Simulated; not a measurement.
# ZnS(1−x)Se(x) (zinc blende start): ordered cells across the composition range

Aim: how do volume, mixing energy and zone-centre response change with x in ZnS(1−x)Se(x) (zinc blende start)?

Method: DFT LDA, scalar-relativistic, plane waves, PAW; PAW set soft_1.

**1. The structure**

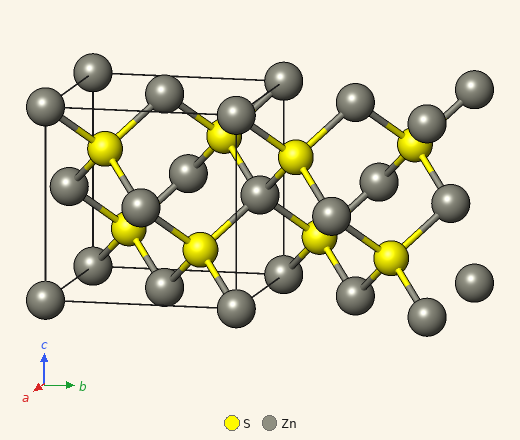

Start, viewed slightly off an axis; sulfur yellow, zinc grey. 1×2×1 cells are drawn. Bonds to atoms that aren't drawn are left out. Some periodic images of atoms are drawn too.

As a file:

```cif
data_structure
_symmetry_space_group_name_H-M 'F-43m'
_symmetry_Int_Tables_number 216
_cell_length_a 5.4100
_cell_length_b 5.4100
_cell_length_c 5.4100
_cell_angle_alpha 90.000
_cell_angle_beta 90.000
_cell_angle_gamma 90.000
_cell_volume 158.34
loop_
_atom_site_label
_atom_site_type_symbol
_atom_site_symmetry_multiplicity
_atom_site_Wyckoff_symbol
_atom_site_fract_x
_atom_site_fract_y
_atom_site_fract_z
_atom_site_occupancy
S1 S 4 c 0.25000 0.75000 0.75000 1
Zn1 Zn 4 a 0.00000 0.00000 0.00000 1
```

**2. First relaxation: x = 0**

The cell for x = 0 and its atoms are relaxed from a typed start.

The input, input.yaml:

```yaml
crystal:
  lattice:
    - [5.41, 0.0, 0.0]
    - [0.0, 5.41, 0.0]
    - [0.0, 0.0, 5.41]
  atoms:
    - { symbol: S, position: [0.25, 0.25, 0.25] }
    - { symbol: S, position: [0.75, 0.75, 0.25] }
    - { symbol: S, position: [0.75, 0.25, 0.75] }
    - { symbol: S, position: [0.25, 0.75, 0.75] }
    - { symbol: Zn, position: [0.0, 0.0, 0.0] }
    - { symbol: Zn, position: [0.5, 0.5, 0.0] }
    - { symbol: Zn, position: [0.5, 0.0, 0.5] }
    - { symbol: Zn, position: [0.0, 0.5, 0.5] }
kpoints:
  mp_grid: { grid: [6, 6, 6] }
hamiltonian:
  xc: lda
  pseudopotentials: { kind: paw, paw: { folder: soft_1 }, xc_functional: pbe }
scf:
  occupations: { method: gaussian, width: 0.02 }
output:
  forces: true
  stress: true
  eigenvalues: true
relax:
  adjacent_minimum: "off"
  f_tol: 0.004
  max_steps: 80
  cell: { stress_tol: 0.04 }
```

Started as:

```
dft run input.yaml --threads 4 --pin off --max-ram 16384MiB --backend cpu --events-out ev --progress --plain --runs-dir out
```

Numbers of over 12 decimals in the logs are rounded to 6 here.

The program printed:

```text
Engine: dft, aarch64-unknown-linux-gnu
Pseudopotentials: kind: paw
Pseudopotential: S, paw, valence charge 6, recommended cutoff 420 eV (normal), soft_1/S.paw
Pseudopotential: Zn, paw, valence charge 12, recommended cutoff 420 eV (normal), soft_1/Zn.paw
Functional definition: SPW92
  exchange = slater_x
  correlation = pw_c
Crystal: 8 atoms, lattice volume = 158.340 Å³
[...]
cell:  # Å, volume = 148.5907 Å³
    - [5.296600, 0, 0]
    - [0, 5.296600, 0]
    - [0, 0, 5.296600]
  atoms:
    - { symbol: S, position: [0.25, 0.25, 0.25] }
    - { symbol: S, position: [0.75, 0.75, 0.25] }
    - { symbol: S, position: [0.75, 0.25, 0.75] }
    - { symbol: S, position: [0.25, 0.75, 0.75] }
    - { symbol: Zn, position: [0, 0, 0] }
    - { symbol: Zn, position: [0.5, 0.5, 0] }
    - { symbol: Zn, position: [0.5, 0, 0.5] }
    - { symbol: Zn, position: [0, 0.5, 0.5] }
[key lines of the parts left out:]
SCF converged after 7 iterations
Free energy (F): -16469.770554 eV
Fermi energy:    7.358938 eV
P = ⅓ Tr σ = -0.0003 GPa (-0.003 kbar)
```

Elapsed: 20 s, on 4 threads of Arm Neoverse V2, shared host; peak memory 0.58 GiB; 64 s of CPU time.

The steps of the relaxation:

| step | energy less that of the first step (eV) | largest force component (eV/Å) | pressure (GPa) | volume (Å³) |
| --- | --- | --- | --- | --- |
| 1 | 0.0000 | 0.0000 | -4.77 | 158.34 |
| 2 | -0.1329 | 0.0000 | -1.99 | 152.24 |
| 3 | -0.1571 | 0.0000 | 0.25 | 148.16 |
| 4 | -0.1573 | 0.0000 | 0.00 | 148.59 |
| 5* | -0.1538 | 0.0000 | 0.00 | 148.59 |

Relaxation steps marked * repeat the geometry before them on a plane-wave basis chosen anew for their cell, so energy and pressure can jump there.

Forces are held to the 96 operations that the run works with; a distortion that breaks them can't arise in this run.

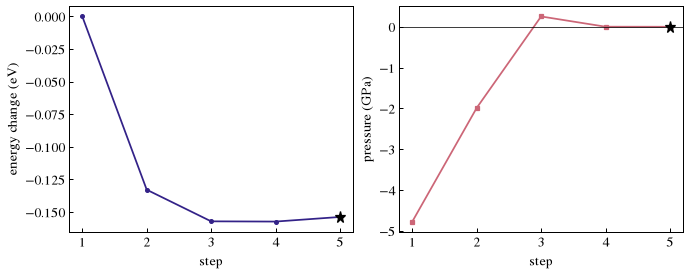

Energy and pressure along the relaxation. Stars mark steps on a basis chosen anew.

| conventional cell, symmetrised | before | after | change |
| --- | --- | --- | --- |
| a (Å) | 5.410 | 5.297 | -2.1 % |
| b (Å) | 5.410 | 5.297 | -2.1 % |
| c (Å) | 5.410 | 5.297 | -2.1 % |
| volume (Å³/atom) | 19.79 | 18.57 | -6.2 % |

This step gave:

| Property | Result |
| --- | --- |
| pressure | -2.67e-4 GPa |
| gap on the k-mesh | 2.120 eV |
| volume per atom | 18.57 Å³ |

The relaxation ends at 18.57 Å³/atom.

**3. Relaxation of a member: x = 0**

The relaxation for x = 0 is finished with tight tolerances.

input.yaml, the sections that differ from step 2:

```yaml
crystal:
  lattice:
    - [5.2965999464, 0.0, 0.0]
    - [0.0, 5.2965999464, 0.0]
    - [0.0, 0.0, 5.2965999464]
  atoms:
    - { symbol: S, position: [0.25, 0.25, 0.25] }
    - { symbol: S, position: [0.75, 0.75, 0.25] }
    - { symbol: S, position: [0.75, 0.25, 0.75] }
    - { symbol: S, position: [0.25, 0.75, 0.75] }
    - { symbol: Zn, position: [0.0, 0.0, 0.0] }
    - { symbol: Zn, position: [0.5, 0.5, 0.0] }
    - { symbol: Zn, position: [0.5, 0.0, 0.5] }
    - { symbol: Zn, position: [0.0, 0.5, 0.5] }
scf:
  occupations: { method: fixed }
relax:
  adjacent_minimum: "off"
  f_tol: 0.001
  max_steps: 60
  cell: { stress_tol: 0.01 }
# kpoints, hamiltonian, output: as in step 2
```

The program printed:

```text
[...]
Crystal: 8 atoms, lattice volume = 148.591 Å³
Basis set: ecut = 420 eV, 2945 PW (Γ)
Bands: 44, of which v1, the nominal top of the filled ones, is band 36 counted from 1 (35 counted from 0)
Symmetry: 96 space group operations
[...]
k-points: 20 of 216 (time reversal used)
[...]
- [0.0, 0.0, 5.2965999464]
  atoms:
    - { symbol: S, position: [0.250000, 0.250000, 0.250000] }
    - { symbol: S, position: [0.750000, 0.750000, 0.250000] }
    - { symbol: S, position: [0.750000, 0.250000, 0.750000] }
    - { symbol: S, position: [0.250000, 0.750000, 0.750000] }
    - { symbol: Zn, position: [0.0, 0.0, 0.0] }
    - { symbol: Zn, position: [0.500000, 0.500000, 0.0] }
    - { symbol: Zn, position: [0.500000, 0.0, 0.500000] }
    - { symbol: Zn, position: [0.0, 0.500000, 0.500000] }
[key lines of the parts left out:]
SCF converged after 9 iterations
Free energy (F): -16469.770554 eV
Fermi energy:    6.299022 eV
P = ⅓ Tr σ = -0.0003 GPa (-0.003 kbar)
```

The job ended after 7.5 s (4 threads; peak memory 0.54 GiB).

Little changed from the start: no atom moved by 0.005 Å and no cell edge by 0.1 %.

The forces vanish by symmetry.

**4. Modes of this member: x = 0**

The zone-centre modes follow for x = 0, with the response to a field. This cell is a multiple of the primitive cell of the parent lattice, whose zone-edge modes fold onto its centre.

Changes to input.yaml since step 3:

```diff
@@ -22,9 +22,6 @@
 output:
-  forces: true
-  stress: true
   eigenvalues: true
-relax:
-  adjacent_minimum: "off"
-  f_tol: 0.001
-  max_steps: 60
-  cell: { stress_tol: 0.01 }
+phonons:
+  method: dfpt
+  dielectric: true
+  rigid_motions: translations
```

The program printed:

```text
[...]
Crystal: 8 atoms, lattice volume = 148.591 Å³
Basis set: ecut = 420 eV, 2945 PW (Γ), exchange–correlation on 72×72×72 points (8 copies of the dense FFT grid, shifted against one another)
Bands: 44, of which v1, the nominal top of the filled ones, is band 36 counted from 1 (35 counted from 0)
Symmetry: 96 space group operations
k-points: 68 of 216 (irreducible under 2 space group operations, time reversal used)
[...]
SCF iter   1: F=—  HF=-16470.186936 eV  |F-HF|=—  |Δ(HF+E_count)|=         —  Δρ=3.81e-2  dr2=1.35e0  ethr=3.10e-3  ⟨swp⟩=5.1  Hψ=12463  notcnv=0  defer=271
[...]
SCF iter  11: F=-16469.770553 eV  HF=-16469.770553 eV  |F-HF|=7.28e-12  |Δ(HF+E_count)|=  4.73e-11  Δρ=4.75e-8  dr2=2.35e-12  ethr=1.00e-12  ⟨swp⟩=16.6  Hψ=22758  notcnv=0
SCF 1 converged in 11 iterations: F = -16469.770553 eV  dr2 = 2.35e-12
[...]
DFPT response loops at Γ: preconditioner auto → Resta (q_TF=auto, 2.418 Å⁻¹)  ε∞=5.3 (no band partly filled); β = 1.00, the filter's whole step (`scf.mixing.beta` (0.50) is not read by the response loops at its default; to damp them type it under 1.00, their step now; it binds the ground state too); Broyden in place of MSR1
── the response to a field inside a basis, on 6×6×6 k-points: an SCF that follows is theirs, and a resumed run solves both again ──
Bands: 37, of which v1, the nominal top of the filled ones, is band 36 counted from 1 (35 counted from 0)
k-points: 10 of 216 (time reversal used)
[...]
Eigensolver: Dense (10 Hₖ)
SCF iter   1: F=—  HF=-16469.661999 eV  |F-HF|=—  |Δ(HF+E_count)|=         —  Δρ=4.25e-4  dr2=7.32e-5  ethr=1.00e-1
[...]
SCF iter   5: F=-16469.661999 eV  HF=-16469.661999 eV  |F-HF|=5.02e-10  |Δ(HF+E_count)|=   1.49e-7  Δρ=4.36e-6  dr2=3.11e-8  ethr=7.28e-10
SCF 1 converged in 5 iterations: F = -16469.661999 eV  dr2 = 3.11e-8
[...]
WARN: field response: ε∞ stands inside a basis, on 6×6×6 points; the force constants stand on the 6×6×6 k-mesh, whose period is 12.30 times the interband length at k = (0.0000, 0.0000, 0.0000), direct gap 2.120 eV, under 14: take them and everything formed from them as unconverged, and compare with a denser kpoints.mp_grid
SCF converged after 11 iterations
Free energy (F): -16469.770553 eV
[...]
Internal energy: -16469.770553 eV  (E = F + TS)
E sigma→0 (E₀):  -16469.770553 eV
Fermi energy:    6.299023 eV
[...]
--- Band table (eV; the first three rows and the last of 68) ---
  k-point 0: bands = [... 32 lower, 3.8221, 6.2990, 6.2990, 6.2990, 8.4186, 9.3496, 9.3496, 9.3496, ... 4 higher]
  k-point 1: bands = [... 32 lower, 3.9605, 5.6832, 6.0766, 6.0766, 9.0949, 9.4870, 9.7939, 9.7939, ... 4 higher]
  k-point 2: bands = [... 32 lower, 4.3469, 4.6360, 5.5389, 5.5389, 9.8857, 10.1935, 10.6630, 10.8968, ... 4 higher]
  k-point 67: bands = [... 32 lower, 5.3295, 5.3295, 5.3295, 5.3295, 9.4983, 9.4983, 9.4983, 9.4983, ... 4 higher]
--- Phonons (Γ-DFPT): 2 representative perturbations + reference, on 68 of 216 k-points (Σ response iterations 7) ---
  k mesh reduced under 2 symmetry operations, with k and −k counted as one. Each operation leaves every solved perturbation unchanged. A smaller set is not considered because the run solves the response to a homogeneous field
  ASR residual: 3.117e-5 → 0.000e0 eV/Å²; symmetrization residual: 4.868e-6 eV/Å²
  ASR residual per site (eV/Å²): 1.42e-5 1.42e-5 1.42e-5 1.42e-5 3.12e-5 3.12e-5 3.12e-5 3.12e-5
  Γ frequencies (cm⁻¹): 0.00 0.00 0.00 92.41 92.41 92.41 92.41 92.41 92.41 217.29 217.29 217.29 290.75 290.75 290.75 324.77 324.77 324.77 324.77 324.77 324.77 334.51 334.51 334.51
  ε∞ (high-frequency dielectric tensor):
        6.177773    -0.000000     0.000000
       -0.000000     6.177773    -0.000000
        0.000000    -0.000000     6.177773
  ε⁰ (static dielectric tensor: ions relaxed, cell fixed):
        8.803932    -0.000000    -0.000000
       -0.000000     8.803932    -0.000000
       -0.000000    -0.000000     8.803932
  ε⁰ − ε∞ (ionic part):
        2.626159    -0.000000    -0.000000
       -0.000000     2.626159    -0.000000
       -0.000000    -0.000000     2.626159
  softest optical mode at Γ: 92.41 cm⁻¹; the repairs (sum rule, projections) moved no ω² at Γ by more than (1.06 cm⁻¹)²
  Born effective charges Z* (e; rows j = field, columns β = displacement):
    site 0:
        -1.89878    0.00000    0.00000
         0.00000   -1.89878    0.00000
         0.00000    0.00000   -1.89878
    site 1:
        -1.89878   -0.00000    0.00000
        -0.00000   -1.89878    0.00000
         0.00000    0.00000   -1.89878
    site 2:
        -1.89878   -0.00000   -0.00000
        -0.00000   -1.89878    0.00000
        -0.00000    0.00000   -1.89878
    site 3:
        -1.89878    0.00000   -0.00000
         0.00000   -1.89878    0.00000
         0.00000    0.00000   -1.89878
    site 4:
         1.89878    0.00000    0.00000
         0.00000    1.89878   -0.00000
        -0.00000   -0.00000    1.89878
    site 5:
         1.89878    0.00000   -0.00000
         0.00000    1.89878   -0.00000
         0.00000   -0.00000    1.89878
    site 6:
         1.89878   -0.00000    0.00000
        -0.00000    1.89878   -0.00000
         0.00000   -0.00000    1.89878
    site 7:
         1.89878    0.00000    0.00000
         0.00000    1.89878   -0.00000
         0.00000   -0.00000    1.89878
  Z* charge neutrality: 2.220e-4 e pre-enforcement
  solved inside a basis spanned on kpoints, on 6×6×6 k-points, its susceptibility summed on 10×10×10: ε∞ is read to err by 1.7e-2, Z* by 1.5e-2 e (field_mesh: kpoints solves on kpoints); Z* is corrected for what the basis lacks
  optical modes at Γ without the LO–TO term, one row a degenerate level:
      ω (cm⁻¹)  modes    IR ((D/Å)²/amu)
         92.41      6             0.0000
        217.29      3             0.0000
        290.75      3            46.4004
        324.77      6             0.0000
        334.51      3             0.0000
  optical modes at Γ + LO–TO along q̂ = [1.0000, 0.0000, 0.0000]:
      ω (cm⁻¹)  modes    IR ((D/Å)²/amu)
         92.41      6             0.0000
        217.29      3             0.0000
[...]
optical modes at Γ + LO–TO along q̂ = [0.0000, 1.0000, 0.0000]:
      ω (cm⁻¹)  modes    IR ((D/Å)²/amu)
         92.41      6             0.0000
        217.29      3             0.0000
        290.75      2            30.9336
        324.77      6             0.0000
        334.51      3             0.0000
        347.09      1            15.4668
  optical modes at Γ + LO–TO along q̂ = [0.0000, 0.0000, 1.0000]:
      ω (cm⁻¹)  modes    IR ((D/Å)²/amu)
         92.41      6             0.0000
        217.29      3             0.0000
        290.75      2            30.9336
        324.77      6             0.0000
        334.51      3             0.0000
        347.09      1            15.4668
```

Wall time 78 s (4 threads); peak memory 2.3 GiB; 5 min of CPU time.

In the SCF lines HF is the Harris–Foulkes energy and dr2 the Hartree energy of the density residual, in eV; the loop may stop once dr2 is under the threshold and the program's other checks hold. Hψ counts applications of the Hamiltonian.

Numbers from this step:

```yaml
sum_rule_residual_before_enforcement: 3.12e-5 eV/Å²
miss_of_the_charge_sum_rule: 2.22e-4 e
estimated_error_of_the_dielectric_tensor: 0.01674
estimated_error_of_the_born_charges: 0.01479 e
mean_high_frequency_dielectric_constant: 6.178
largest_born_charge_third_of_the_trace: -1.899 e
mean_static_dielectric_constant: 8.804
top_of_the_zone_centre_spectrum_with_the_field: 347.1 cm⁻¹
highest_mode_at_the_zone_centre_of_this_cell_no_lo_to_term: 334.5 cm⁻¹
lowest_mode_at_the_zone_centre_of_this_cell_translations_apart: 92.41 cm⁻¹
```

Without the LO-TO term. Patterns of degenerate modes are one choice out of their space. The modes at Γ (shares of kinetic energy by element, %):

| mode | frequency (cm⁻¹) | S % | Zn % |
| --- | --- | --- | --- |
| 1 | 0.0 | 33 | 67 |
| 2 | 0.0 | 33 | 67 |
| 3 | 0.0 | 33 | 67 |
| 4 | 92.4 | 18 | 82 |
| 5 | 92.4 | 18 | 82 |
| 6 | 92.4 | 18 | 82 |
| 7 | 92.4 | 18 | 82 |
| 8 | 92.4 | 18 | 82 |
| 9 | 92.4 | 18 | 82 |
| 10 | 217.3 | 0 | 100 |
| 11 | 217.3 | 0 | 100 |
| 12 | 217.3 | 0 | 100 |
| 13 | 290.8 | 67 | 33 |
| 14 | 290.8 | 67 | 33 |
| 15 | 290.8 | 67 | 33 |
| 16 | 324.8 | 82 | 18 |
| 17 | 324.8 | 82 | 18 |
| 18 | 324.8 | 82 | 18 |
| 19 | 324.8 | 82 | 18 |
| 20 | 324.8 | 82 | 18 |
| 21 | 324.8 | 82 | 18 |
| 22 | 334.5 | 100 | 0 |
| 23 | 334.5 | 100 | 0 |
| 24 | 334.5 | 100 | 0 |

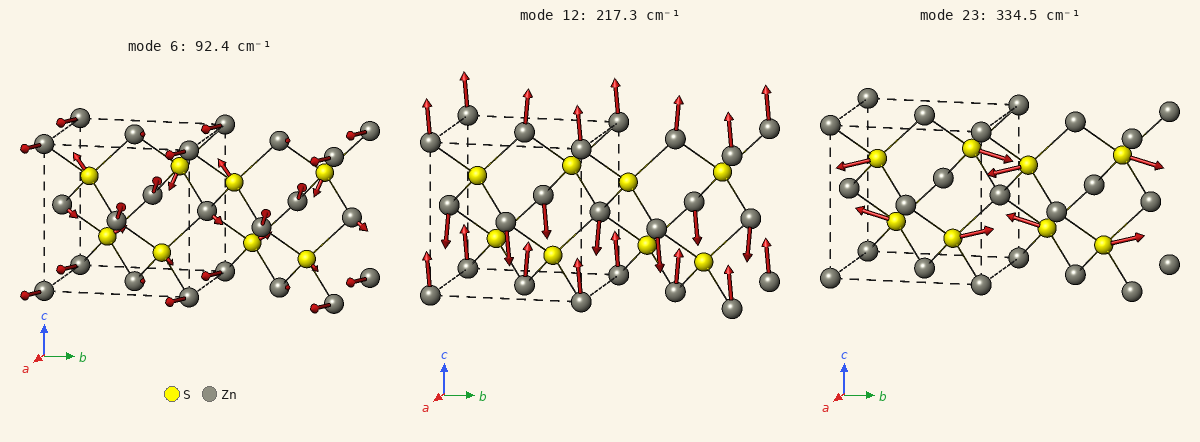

Displacement patterns of modes 6, 12 and 23 at Γ; arrows are exaggerated. Bonds to atoms that aren't drawn are left out. 1×2×1 cells are drawn. Some periodic images of atoms are drawn too.

Levels of the cell without the LO-TO term. Lines of the infrared spectrum (strongest = 100):

| position (cm⁻¹) | relative intensity |
| --- | --- |
| 92 | 0.0 |
| 217 | 0.0 |
| 291 | 100 |
| 325 | 0.0 |
| 334 | 0.0 |

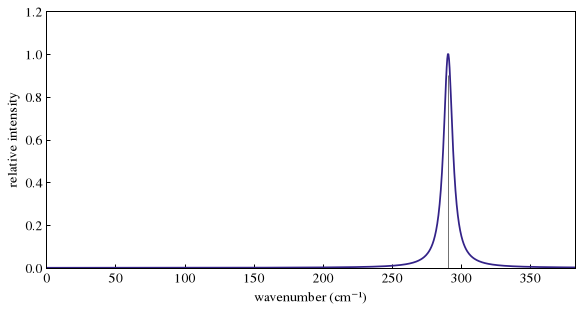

The infrared spectrum, broadened with Lorentzians of width 8 cm⁻¹; bars mark the lines.

Without the field, and with the three translations set apart, the lowest mode of the cell is real, 92.4 cm⁻¹, and the highest lies at 334.5 cm⁻¹.

The log warns of the k mesh: “the force constants stand on the 6×6×6 k-mesh, whose period is 12.30 times the interband length at k = (0.0000, 0.0000, 0.0000), direct gap 2.120 eV, under 14: take them and everything formed from them as unconverged”. So the frequencies of this run count as unconverged too.

**5. First relaxation: x = 1**

The cell for x = 1 and its atoms are relaxed from a typed start.

System of this step: ZnSe. Symmetry: F-43m, No. 216, cubic system. The conventional cell has a = 5.670 Å, b = 5.670 Å, c = 5.670 Å, α = 90.00°, β = 90.00°, γ = 90.00°. Zn has 4 Se at 2.46 Å nearest. Nearest to Se lie 4 Zn at 2.46 Å. Farther neighbours and most contacts between anions are not listed.

The input, input.yaml:

```yaml
crystal:
  lattice:
    - [5.67, 0.0, 0.0]
    - [0.0, 5.67, 0.0]
    - [0.0, 0.0, 5.67]
  atoms:
    - { symbol: Zn, position: [0.0, 0.0, 0.0] }
    - { symbol: Zn, position: [0.5, 0.5, 0.0] }
    - { symbol: Zn, position: [0.5, 0.0, 0.5] }
    - { symbol: Zn, position: [0.0, 0.5, 0.5] }
    - { symbol: Se, position: [0.25, 0.25, 0.25] }
    - { symbol: Se, position: [0.75, 0.75, 0.25] }
    - { symbol: Se, position: [0.75, 0.25, 0.75] }
    - { symbol: Se, position: [0.25, 0.75, 0.75] }
kpoints:
  mp_grid: { grid: [6, 6, 6] }
hamiltonian:
  xc: lda
  pseudopotentials: { kind: paw, paw: { folder: soft_1 }, xc_functional: pbe }
scf:
  occupations: { method: gaussian, width: 0.02 }
output:
  forces: true
  stress: true
  eigenvalues: true
relax:
  adjacent_minimum: "off"
  f_tol: 0.004
  max_steps: 80
  cell: { stress_tol: 0.04 }
```

The program printed:

```text
[...]
Crystal: 8 atoms, lattice volume = 182.284 Å³
Basis set: ecut = 420 eV, 3575 PW (Γ)
Bands: 68, of which v1, the nominal top of the filled ones, is band 56 counted from 1 (55 counted from 0)
Symmetry: 96 space group operations
[...]
k-points: 20 of 216 (time reversal used)
[...]
- [0, 5.567290, 0]
    - [0, 0, 5.567290]
  atoms:
    - { symbol: Zn, position: [0, 0, 0] }
    - { symbol: Zn, position: [0.500000, 0.500000, 0] }
    - { symbol: Zn, position: [0.500000, 0, 0.500000] }
    - { symbol: Zn, position: [0, 0.500000, 0.500000] }
    - { symbol: Se, position: [0.250000, 0.250000, 0.250000] }
    - { symbol: Se, position: [0.750000, 0.750000, 0.250000] }
    - { symbol: Se, position: [0.750000, 0.250000, 0.750000] }
    - { symbol: Se, position: [0.250000, 0.750000, 0.750000] }
[key lines of the parts left out:]
SCF converged after 7 iterations
Free energy (F): -34523.445798 eV
Fermi energy:    7.581284 eV
P = ⅓ Tr σ = -0.0010 GPa (-0.010 kbar)
```

Elapsed: 29 s, on 4 threads; peak memory 0.73 GiB; 1.9 min of CPU time.

The steps of the relaxation:

| step | energy less that of the first step (eV) | largest force component (eV/Å) | pressure (GPa) | volume (Å³) |
| --- | --- | --- | --- | --- |
| 1 | 0.0000 | 0.0000 | -3.47 | 182.28 |
| 2 | -0.1093 | 0.0000 | -0.68 | 174.22 |
| 3 | -0.1133 | 0.0000 | 0.07 | 172.38 |
| 4 | -0.1133 | 0.0000 | 0.00 | 172.56 |
| 5* | -0.1109 | 0.0000 | 0.00 | 172.56 |

Relaxation steps marked * repeat the geometry before them on a plane-wave basis chosen anew for their cell, so energy and pressure can jump there.

The run keeps the 96 symmetry operations that it works with, so distortions that break them were not tested.

| conventional cell, symmetrised | before | after | change |
| --- | --- | --- | --- |
| a (Å) | 5.670 | 5.567 | -1.8 % |
| b (Å) | 5.670 | 5.567 | -1.8 % |
| c (Å) | 5.670 | 5.567 | -1.8 % |
| volume (Å³/atom) | 22.79 | 21.57 | -5.3 % |

The relaxation ends at 21.57 Å³/atom.

The cell shrank by 5.3 % in volume.

[end of part 1 of 2]

[Logs are printed without paths, hosts, clocks, repeated set-up lines and the standing remarks that a program may print on its own settings, such as how far it seeks lower states.]

[Hosts, paths, dates, database ids (printed as entryN), source tags and the programs' standing remarks are cut or masked in the printed files.]
